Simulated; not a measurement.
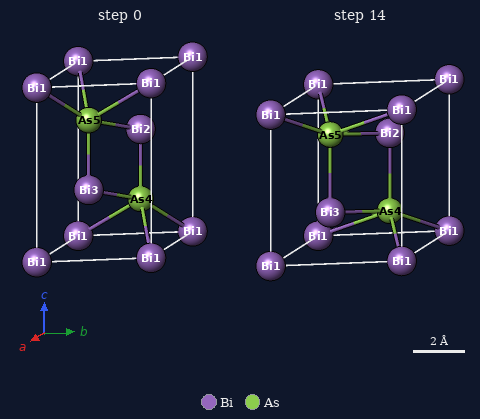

The structure of crystalline Bi3As2 (built on the A-type sesquioxide_164 type) (coarse preliminary run) before (left) and after (right) a relaxation, at one scale.

A ball-and-stick model of the cell of the calculation, seen slightly off an axis.

Case: anti-A-type sesquioxide type (P-3m1, No. 164).

Level of theory: DFT PBE, scalar-relativistic, plane waves, PAW. Set-up: plane-wave cutoff 420 eV; k-point mesh 6 × 6 × 4; occupations gaussian; smearing width 0.1 eV; no spin polarisation; cell and atoms relaxed; force threshold 0.04 eV/Å; at most 70 steps.

Describe what moved and what it gained.

The energy falls by 257 meV per atom in 11 accepted moves (14 points after the start). The largest force component goes from 1.5 to 0.006 eV/Å. The pressure goes from 12.43 to 0.15 GPa. The line search rejected the trial step at point 6 of the run, counted from 0. The SCF was repeated twice at an unchanged geometry on a basis and grid sized afresh for the cell, which shifted the energy by 5.5 meV per atom at most. The largest moves relative to the cell, 0.49 Å, are those of Bi2 and Bi3. Bi2 goes along +c. By element the largest moves are Bi 0.49 Å, As 0.22 Å. The drawn cell changes as follows: a = b 4.597 → 5.270 Å (+14.6 %), c 7.153 → 6.203 Å (−13.3 %); the volume changes by +14.0 %. Some distances before and after: Bi2–As4 4.292 → 3.013 Å, Bi2–As4 (another image) 2.861 → 3.190 Å, Bi2–As5 2.768 → 3.072 Å, Bi1–As4 3.181 → 3.308 Å. New near contacts form: Bi2–As4 (4.29 → 3.01 Å), Bi3–As5 (4.29 → 3.01 Å). Bond angles that change, for instance: As4–Bi1–As5 87.4° → 74.4°, As4–Bi1–As4 92.6° → 105.6°, As4–Bi2–As5 106.5° → 97.9°. The space group stays P-3m1 (No. 164). The run took 2.3 min on 1 thread of Arm Neoverse V2 (shared host), peak memory 0.46 GiB.
